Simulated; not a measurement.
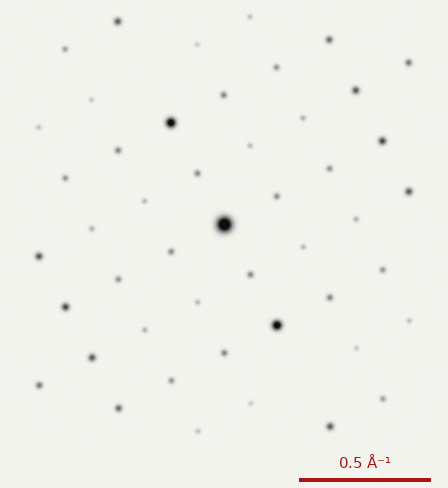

Kinematic zone-axis pattern, calculated for 80 keV electrons with B = 0.3 Å².

It belongs to Sc₂Si₂Au₇, space group C2/m (No. 12), a = 10.07 Å, b = 9.16 Å, c = 5.12 Å, β = 120.00°. Structure: the geometry relaxed with DFT, PAW plane waves, pbe; the starting structure was generated, so it need not be a known form of this composition.

Determine the zone axis from the geometry of the pattern.

Answer. The spots form a rectangular net whose two shortest vectors correspond to d = 4.58 Å and 4.39 Å, 90.0° apart. They index as 0 2 0 and 2 0 -1, so the zone axis is ±[102]. The zones [100], [011] give nearly the same net, so geometry alone does not settle it; this pattern was computed for [102].

Which reflections of this zone are missing, and why?

Answer. The lattice centring (C) removes all reflections that break h + k = 2n; reflections such as 0 6 0 are allowed by the space group alone, but for these atoms absent or too weak to see.

Run time: the run behind this (11 atoms in its input) took 4.3 min of wall time on 2 threads of Intel Xeon Platinum 8488C (Sapphire Rapids). The host was shared with other jobs. The program was a development build.
